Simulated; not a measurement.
**Run report: Si$_{16}$B, molecular dynamics (part 1 of 5)**

System: Si$_{16}$B (defect cell, 17 atoms in the cell).
Method: DFT LDA, scalar-relativistic, plane waves, PAW, PAW set soft_1, spin-polarised.

It belongs to a series of runs on one base structure; here: dynamics from the last frame of the run before. Figures and captions count atoms from 1; the log counts them from 0 in places.

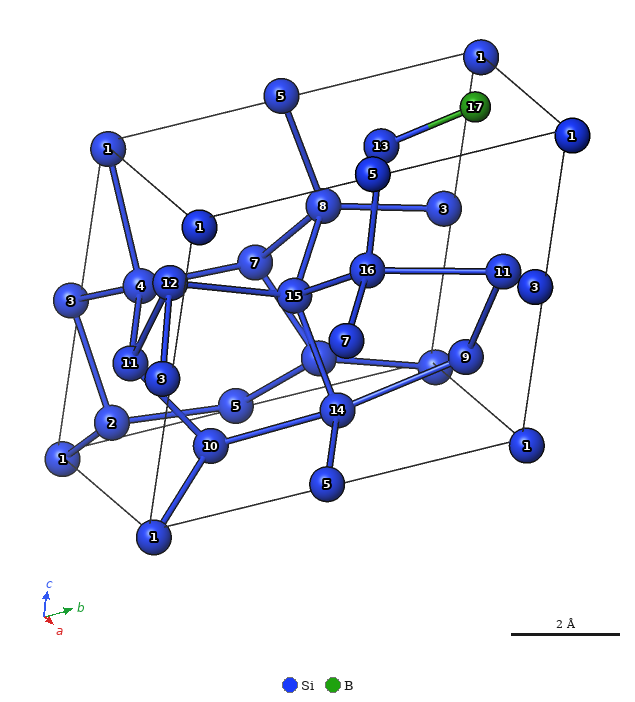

Figure 1. The input geometry (ball-and-stick view of the cell of the calculation, seen at an oblique angle; atoms are numbered from 1 in the order of the input). An atom can appear more than once, as a periodic image.

**Input**
```yaml
crystal:
  lattice:
    - [0.0, 5.43, 5.43]
    - [5.43, 0.0, 5.43]
    - [5.43, 5.43, 0.0]
  atoms:
    - { symbol: Si, position: [0.00077758, 0.01645718, -0.02559455] }
    - { symbol: Si, position: [0.18188488, 0.08722205, 0.11644181] }
    - { symbol: Si, position: [0.00448378, -0.0260844, 0.49943842] }
    - { symbol: Si, position: [0.19652609, 0.10673962, 0.55527655] }
    - { symbol: Si, position: [0.02570043, 0.46968436, 0.01796834] }
    - { symbol: Si, position: [0.10938918, 0.65718295, 0.13728816] }
    - { symbol: Si, position: [-0.02377403, 0.47874836, 0.46535291] }
    - { symbol: Si, position: [0.09364212, 0.6120979, 0.63819024] }
    - { symbol: Si, position: [0.51965023, -0.0517787, 0.1588694] }
    - { symbol: Si, position: [0.63839378, 0.2411157, 0.11148319] }
    - { symbol: Si, position: [0.58016253, 0.00036933, 0.43413139] }
    - { symbol: Si, position: [0.65551822, 0.05644591, 0.69613237] }
    - { symbol: Si, position: [0.46429325, 0.64263887, -0.08485184] }
    - { symbol: Si, position: [0.64043688, 0.57856708, 0.12662926] }
    - { symbol: Si, position: [0.46305785, 0.46195772, 0.48633764] }
    - { symbol: Si, position: [0.62054913, 0.61031758, 0.56351093] }
    - { symbol: B, position: [0.43131351, 0.89750152, 0.9581976], spin: 1.0 }
magnetization:
  spin_polarized: true
basis:
  ecutwfc: 420.0
kpoints:
  mp_grid: { grid: [2, 2, 2] }
hamiltonian:
  xc: lda
  pseudopotentials: { kind: paw, paw: { folder: soft_1 } }
scf:
  occupations: { method: fermi_dirac, width: 0.05 }
  lower_state_search: "off"
md:
  timestep: 1.5
  n_steps: 120
  ensemble: nvt_langevin
  temperature: 1680.0
  initial_velocities: maxwell_boltzmann
  seed: 322400
  friction: 0.01
```

Machine: 1 thread of Arm Neoverse N1, 24 GiB of memory available, shared host.

Launched with:
```bash
dft run input.yaml --threads 1 --pin off --max-ram 3072MiB --backend cpu --events-out ev --progress --plain --runs-dir out
```

**What the program printed**
```
Warning: md: disabling space-group detection — thermal motion breaks the input geometry's symmetry, so no spatial operation reduces the k-mesh or symmetrises the density; time reversal is kept, so that k and −k are solved as one point where they differ and the mesh holds both, and exact exchange and, on two spinor components, a DFT+U term hold to it where the run has them: on two components no moment then forms, and a state that bears one, which a typed moment (crystal.atoms[].spin; refused beside efield: under a hybrid functional) reaches, can lie lower, under hf by electronvolts; crystal.symmetry.detect: false (a key that needs symmetry detection or time reversal refuses this as the deck is read) with time_reversal: false beside it drops time reversal too
Warning: [file] the record states the generating functional pbe (its physics header spells it `PBE`), which answers neither for hamiltonian.xc's functional nor for the lda family's — results may be inconsistent (PPs are generated against a specific XC)
Warning: [file] the record states the generating functional pbe (its physics header spells it `PBE`), which answers neither for hamiltonian.xc's functional nor for the lda family's — results may be inconsistent (PPs are generated against a specific XC)
Engine: dft, aarch64-unknown-linux-gnu
Pseudopotentials: kind: paw
Pseudopotential: Si, paw, valence charge 4, recommended cutoff 420 eV (normal), [file]
Pseudopotential: B, paw, valence charge 3, recommended cutoff 420 eV (normal), [file]
Functional definition: SPW92
  exchange = slater_x
  correlation = pw_c
Crystal: 17 atoms, lattice volume = 320.206 Å³
Basis set: ecut = 420 eV, 6231 PW (Γ)
Bands: 51, of which v1, the nominal top of the filled ones, is band 34 counted from 1 (33 counted from 0)
Symmetry: 1 space group operations
k-points: 8
Non-local potential: Si, projectors of the file, l = 0: 2, l = 1: 2, l = 2: 1
Non-local potential: B, projectors of the file, l = 0: 2, l = 1: 2, l = 2: 1
PAW form: soft (Blöchl's): semilocal exchange-correlation on the pseudo side does not see the compensation charge
PAW frozen core: Si, regenerated for the run's functional, and the local potential with it (the file was generated under x = pbe(κ = 0.804, μ = 0.2195149727645171), c = pbe(β = 0.06672455060314922))
PAW frozen core: B, regenerated for the run's functional, and the local potential with it (the file was generated under x = pbe(κ = 0.804, μ = 0.2195149727645171), c = pbe(β = 0.06672455060314922))
PAW one-centre angular grid: Si, 110 points (default); XC on 64 Gauss nodes
PAW one-centre angular grid: B, 110 points (default); XC on 64 Gauss nodes
Initial density: superposition of atomic densities (chi_scale 0.1, normalization cell)
Starting moments: Σ|m| = 1 μB on 1 of 17 sites
Initial wavefunctions: pseudopotential atomic-orbital guess
Functional: x = slater, c = lda
SCF iter   1: F=—  HF=-9882.577996 eV  |F-HF|=—  |Δ(HF+E_count)|=         —  Δρ=2.58e-2 (↑2.12e-2 ↓2.58e-2)  dr2=9.75e0  dr2_m=8.95e-2  M=0.251 μB ∫|m|=0.360 μB  β_m=0.30  ethr=3.10e-3  ⟨swp⟩=7.9  Hψ=4487  notcnv=0  defer=38
preconditioner: auto → Kerker (q_TF=auto, 2.102 Å⁻¹)  [metal: Δε(μ)=0.014 eV  Ē_g=7.771 eV  σ=0.050 eV  W_gap=0.07  n_scr=58 (ndim 8)  ℏωp=17.0 eV  f_vac=0.000  D(μ)=5.46/eV (n_scr^D=26)]
spin=Collinear: Kerker preconditioning applied to the charge; magnetization (m = ρ↑ − ρ↓) channel mixes plain (no charge-response kernel on spin).
SCF iter   2: F=—  HF=-9881.368649 eV  |F-HF|=—  |Δ(HF+E_count)|=    1.21e0  Δρ=1.84e-2 (↑1.57e-2 ↓1.84e-2)  dr2=4.75e0  dr2_m=5.11e-2  M=0.206 μB ∫|m|=0.285 μB  β_m=0.30  ethr=3.10e-3  ⟨swp⟩=3.1  Hψ=1346  notcnv=0  defer=82
SCF iter   3: F=—  HF=-9880.176336 eV  |F-HF|=—  |Δ(HF+E_count)|=    1.19e0  Δρ=6.77e-3 (↑6.77e-3 ↓4.62e-3)  dr2=4.27e-1  dr2_m=3.31e-2  M=0.194 μB ∫|m|=0.243 μB  β_m=0.30  ethr=3.10e-3  ⟨swp⟩=3.2  Hψ=1569  notcnv=0  defer=82
SCF iter   4: F=—  HF=-9880.093623 eV  |F-HF|=—  |Δ(HF+E_count)|=   8.27e-2  Δρ=3.02e-3 (↑3.02e-3 ↓2.87e-3)  dr2=5.04e-2  dr2_m=1.93e-2  M=0.159 μB ∫|m|=0.202 μB  β_m=0.30  ethr=6.38e-4  ⟨swp⟩=2.8  Hψ=1342  notcnv=0  defer=105
SCF iter   5: F=—  HF=-9880.098826 eV  |F-HF|=—  |Δ(HF+E_count)|=   5.20e-3  Δρ=2.35e-3 (↑2.19e-3 ↓2.35e-3)  dr2=1.71e-2  dr2_m=1.19e-2  M=0.131 μB ∫|m|=0.165 μB  β_m=0.30  ethr=7.53e-5  ⟨swp⟩=2.3  Hψ=1230  notcnv=0  defer=105
SCF iter   6: F=—  HF=-9880.105522 eV  |F-HF|=—  |Δ(HF+E_count)|=   6.70e-3  Δρ=1.66e-3 (↑1.53e-3 ↓1.66e-3)  dr2=1.74e-3  dr2_m=7.30e-3  M=0.110 μB ∫|m|=0.137 μB  β_m=0.30  ethr=2.56e-5  ⟨swp⟩=2.7  Hψ=1178  notcnv=0  defer=105
SCF iter   7: F=—  HF=-9880.109546 eV  |F-HF|=—  |Δ(HF+E_count)|=   4.02e-3  Δρ=1.25e-3 (↑1.25e-3 ↓1.25e-3)  dr2=5.43e-4  dr2_m=4.54e-3  M=0.091 μB ∫|m|=0.114 μB  β_m=0.30  ethr=2.60e-6  ⟨swp⟩=2.2  Hψ=1196  notcnv=0  defer=105
Mixer restart at iter 7: flushing history
spin-set hold released at iteration 7 (site moments contracting): the magnetisation degrees of freedom join the quasi-Newton model from the next iteration; the mixer history was flushed
SCF iter   8: F=—  HF=-9880.112220 eV  |F-HF|=—  |Δ(HF+E_count)|=   2.67e-3  Δρ=9.92e-4 (↑9.85e-4 ↓9.92e-4)  dr2=3.16e-4  dr2_m=2.83e-3  M=0.076 μB ∫|m|=0.094 μB  β_m=0.60  ethr=8.10e-7  ⟨swp⟩=2.0  Hψ=1237  notcnv=0  defer=105
SCF iter   9: F=—  HF=-9880.116633 eV  |F-HF|=—  |Δ(HF+E_count)|=   4.41e-3  Δρ=1.33e-4 (↑1.33e-4 ↓1.24e-4)  dr2=1.56e-5  dr2_m=4.74e-5  M=0.018 μB ∫|m|=0.022 μB  β_m=0.82  ethr=4.72e-7  ⟨swp⟩=3.1  Hψ=1599  notcnv=0  defer=105
SCF iter  10: F=—  HF=-9880.116692 eV  |F-HF|=—  |Δ(HF+E_count)|=   5.84e-5  Δρ=2.82e-5 (↑2.60e-5 ↓2.82e-5)  dr2=2.94e-6  dr2_m=1.96e-6  M=0.005 μB ∫|m|=0.006 μB  β_m=0.91  ethr=2.33e-8  ⟨swp⟩=3.1  Hψ=1623  notcnv=0  defer=105
SCF iter  11: F=—  HF=-9880.116696 eV  |F-HF|=—  |Δ(HF+E_count)|=   4.61e-6  Δρ=7.13e-6 (↑5.94e-6 ↓7.13e-6)  dr2=4.28e-7  dr2_m=9.10e-8  M=0.001 μB ∫|m|=0.001 μB  β_m=0.96  ethr=4.38e-9  ⟨swp⟩=2.0  Hψ=1255  notcnv=0  defer=105
iter 12 did not close the SCF: its close was put off for a magnetic moment that had not settled (scf_convergence_deferred on its scf_iter line)
SCF iter  12: F=-9880.116696 eV  HF=-9880.116696 eV  |F-HF|=3.03e-8  |Δ(HF+E_count)|=   1.67e-7  Δρ=2.03e-6 (↑2.03e-6 ↓1.32e-6)  dr2=6.12e-8  dr2_m=4.46e-9  M=0.000 μB ∫|m|=0.000 μB  β_m=0.98  ethr=1.49e-10  ⟨swp⟩=4.9  Hψ=2561  notcnv=0
iter 13 did not close the SCF: its close was put off for a magnetic moment that had not settled (scf_convergence_deferred on its scf_iter line)
SCF iter  13: F=-9880.116696 eV  HF=-9880.116696 eV  |F-HF|=1.00e-9  |Δ(HF+E_count)|=  6.97e-10  Δρ=5.27e-7 (↑4.68e-7 ↓5.27e-7)  dr2=3.74e-9  dr2_m=4.98e-10  M=-0.000 μB ∫|m|=0.000 μB  β_m=0.99  ethr=9.13e-11  ⟨swp⟩=2.0  Hψ=2488  notcnv=0
SCF iter  14: F=-9880.116696 eV  HF=-9880.116696 eV  |F-HF|=1.46e-11  |Δ(HF+E_count)|=  6.95e-10  Δρ=1.54e-7 (↑1.54e-7 ↓1.50e-7)  dr2=2.20e-10  dr2_m=5.26e-11  M=-0.000 μB ∫|m|=0.000 μB  ethr=5.58e-12  ⟨swp⟩=1.1  Hψ=1980  notcnv=0
WARN: the starting moments were not kept: the SCF closed with an absolute magnetisation of 3.1e-5 μB, where they sum to 1 μB in size (1 site). That is at most 0.1 of that sum. Measured as dr2_m measures the in/out step, that magnetisation stands 2.4e-11 eV from none, at or under the dr2_threshold of 1.0e-7 eV: it is no larger than a step whose dr2_m would equal this threshold. The system may hold no moment; this SCF shows only that its start led to no more than that. To try another start: raise the starting moments (crystal.atoms[].spin, magnetization.per_species, magnetization.initial_magnetization, or on a non-collinear deck that types none of these the spinor_matrix: blocks that start its atoms; where the total moment is fixed, keep their sum and leave initial_magnetization as it is; typed ones take the place of any that the run laid by itself, positive ones on a crystal's lanthanoids without a Hubbard term where scf.initial_density.shell_occupations: [] is typed) or, if the notice of its spin-set hold's release reads "site moments contracting" or "site moments show no strong build", lengthen the hold (scf.mixing.spin_hold: { on: { confirm: 4 } }). Each may lead to a state that holds a moment. A second SCF, from the converged charge density, with the starting moments and any scf.initial_density.shell_occupations laid on it anew, would have followed, and was not run: the deck does not ask for one (magnetization.retry_lost_moments is false, the default). To let it run, set magnetization.retry_lost_moments: true and run the deck again, where that key's refused combinations let it; where memory then withholds it, that run's warning says so.
SCF 1 converged in 14 iterations: F = -9880.116696 eV  dr2 = 2.20e-10
  greatest PAW one-centre occupation: 0.682 electrons in one spin orbital (limit 2), on the Si atom at site 8 (counted from 0), in its partial waves of l = 0
md step     0: t =     0.00 fs  T =  1581.2 K  F+E_penalty+E_count = -9880.11669628 eV  E_kin = 3.474509 eV  (14 SCF iters)
Initial density: handed on by an earlier stage of this run
Starting moments: Σ|m| = 1 μB on 1 of 17 sites; this step starts from the density that it was given
Initial wavefunctions: those handed on with the density
iter 1 solved again at ethr=2.13e-5 eV; its pass at ethr=3.10e-3 eV (dr2=1.43e-2 eV) is discarded
SCF iter   1: F=—  HF=-9880.198707 eV  |F-HF|=—  |Δ(HF+E_count)|=         —  Δρ=1.00e-3 (↑9.12e-4 ↓1.00e-3)  dr2=1.85e-2  dr2_m=5.40e-5  M=-0.000 μB ∫|m|=0.006 μB  β_m=0.30  ethr=2.13e-5  ⟨swp⟩=5.2  Hψ=3934  notcnv=0
eigensolver tolerance schedule calibrated: the retry pair's looser diagonalisation under-reported the residual by θ = 0.23 (0.10/decade); ethr = c·dr2/N_el runs at the constant in force after the calibration composes with the one it found (an armed cap, an earlier calibration), c = 9.1e-2
preconditioner: auto → Kerker (q_TF=auto, 2.102 Å⁻¹)  [metal: Δε(μ)=0.009 eV  Ē_g=7.605 eV  σ=0.050 eV  W_gap=0.05  n_scr=58 (ndim 8)  ℏωp=17.0 eV  f_vac=0.000  D(μ)=6.79/eV (n_scr^D=50)]
spin=Collinear: Kerker preconditioning applied to the charge; magnetization (m = ρ↑ − ρ↓) channel mixes plain (no charge-response kernel on spin).
SCF iter   2: F=—  HF=-9880.196071 eV  |F-HF|=—  |Δ(HF+E_count)|=   2.64e-3  Δρ=7.12e-4 (↑6.45e-4 ↓7.12e-4)  dr2=8.89e-3  dr2_m=3.04e-5  M=-0.000 μB ∫|m|=0.005 μB  β_m=0.64  ethr=2.13e-5  ⟨swp⟩=1.0  Hψ=816  notcnv=0
[...]
the starting moments were not kept: the SCF closed with an absolute magnetisation of 3.3e-6 μB, where they sum to 1 μB in size (1 site). That is at most 0.1 of that sum. Measured as dr2_m measures the in/out step, that magnetisation stands 4.0e-13 eV from none, at or under the dr2_threshold of 1.0e-7 eV: it is no larger than a step whose dr2_m would equal this threshold.
  greatest PAW one-centre occupation: 0.684 electrons in one spin orbital (limit 2), on the Si atom at site 8 (counted from 0), in its partial waves of l = 0
md step     1: t =     1.50 fs  T =  1661.9 K  F+E_penalty+E_count = -9880.19349054 eV  E_kin = 3.651896 eV  (7 SCF iters)
[... from here on the SCF iterations and repeated set-up lines of each step are left out, up to the last step ...]
md step     2: t =     3.00 fs  T =  1804.2 K  F+E_penalty+E_count = -9880.23176244 eV  E_kin = 3.964644 eV  (6 SCF iters)
md step     3: t =     4.50 fs  T =  1690.6 K  F+E_penalty+E_count = -9880.22022593 eV  E_kin = 3.715019 eV  (6 SCF iters)
md step     4: t =     6.00 fs  T =  1533.8 K  F+E_penalty+E_count = -9880.16037707 eV  E_kin = 3.370472 eV  (7 SCF iters)
md step     5: t =     7.50 fs  T =  1447.5 K  F+E_penalty+E_count = -9880.07517901 eV  E_kin = 3.180682 eV  (7 SCF iters)
md step     6: t =     9.00 fs  T =  1490.8 K  F+E_penalty+E_count = -9879.96801626 eV  E_kin = 3.275856 eV  (7 SCF iters)
md step     7: t =    10.50 fs  T =  1587.4 K  F+E_penalty+E_count = -9879.81910872 eV  E_kin = 3.488186 eV  (7 SCF iters)
md step     8: t =    12.00 fs  T =  1395.7 K  F+E_penalty+E_count = -9879.64362721 eV  E_kin = 3.066987 eV  (7 SCF iters)
md step     9: t =    13.50 fs  T =  1241.1 K  F+E_penalty+E_count = -9879.45015535 eV  E_kin = 2.727193 eV  (7 SCF iters)
md step    10: t =    15.00 fs  T =  1191.0 K  F+E_penalty+E_count = -9879.24168495 eV  E_kin = 2.617059 eV  (7 SCF iters)
md step    11: t =    16.50 fs  T =  1130.5 K  F+E_penalty+E_count = -9879.06986475 eV  E_kin = 2.484177 eV  (7 SCF iters)
md step    12: t =    18.00 fs  T =  1075.8 K  F+E_penalty+E_count = -9878.96230387 eV  E_kin = 2.363942 eV  (7 SCF iters)
md step    13: t =    19.50 fs  T =  1159.5 K  F+E_penalty+E_count = -9878.90232915 eV  E_kin = 2.547819 eV  (7 SCF iters)
md step    14: t =    21.00 fs  T =  1186.1 K  F+E_penalty+E_count = -9878.89706386 eV  E_kin = 2.606421 eV  (8 SCF iters)
md step    15: t =    22.50 fs  T =  1253.8 K  F+E_penalty+E_count = -9878.94888032 eV  E_kin = 2.755105 eV  (8 SCF iters)
md step    16: t =    24.00 fs  T =  1321.2 K  F+E_penalty+E_count = -9879.03614762 eV  E_kin = 2.903298 eV  (8 SCF iters)
md step    17: t =    25.50 fs  T =  1474.7 K  F+E_penalty+E_count = -9879.14542761 eV  E_kin = 3.240601 eV  (8 SCF iters)
md step    18: t =    27.00 fs  T =  1362.9 K  F+E_penalty+E_count = -9879.26072649 eV  E_kin = 2.994818 eV  (7 SCF iters)
md step    19: t =    28.50 fs  T =  1376.0 K  F+E_penalty+E_count = -9879.36784656 eV  E_kin = 3.023631 eV  (7 SCF iters)
md step    20: t =    30.00 fs  T =  1381.8 K  F+E_penalty+E_count = -9879.45766006 eV  E_kin = 3.036433 eV  (7 SCF iters)
md step    21: t =    31.50 fs  T =  1463.2 K  F+E_penalty+E_count = -9879.52352083 eV  E_kin = 3.215176 eV  (7 SCF iters)
md step    22: t =    33.00 fs  T =  1591.1 K  F+E_penalty+E_count = -9879.55867113 eV  E_kin = 3.496206 eV  (7 SCF iters)
md step    23: t =    34.50 fs  T =  1665.4 K  F+E_penalty+E_count = -9879.56209587 eV  E_kin = 3.659497 eV  (7 SCF iters)
md step    24: t =    36.00 fs  T =  1663.1 K  F+E_penalty+E_count = -9879.53388017 eV  E_kin = 3.654555 eV  (7 SCF iters)
md step    25: t =    37.50 fs  T =  1735.2 K  F+E_penalty+E_count = -9879.49089111 eV  E_kin = 3.812980 eV  (7 SCF iters)
```
